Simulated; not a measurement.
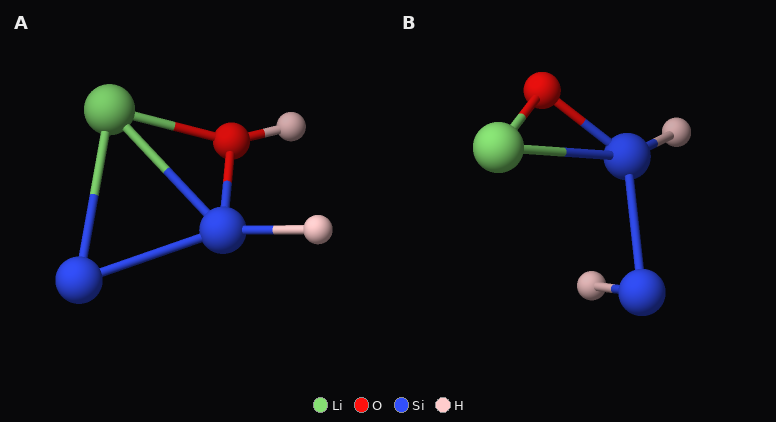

2 stationary structures of one formula. State: neutral, doublet. Geometries: PBE0-D4/def2-TZVP. Electronic energies: PBE-D4/def2-TZVPP, without zero-point energy. No frequency run is at hand to confirm each as a minimum.

**Rank them by energy, lowest first.**

B is lowest (C1); A lies 13.0 kcal/mol above it (C1).

Cost: of two timed runs behind this (PBE-D4/def2-TZVPP; inputs of 6 atoms), the shorter took 4.1 s of wall time and the longer 4.6 s, on 2 threads of Arm Neoverse V2. The hosts were shared, and the program was a development build.
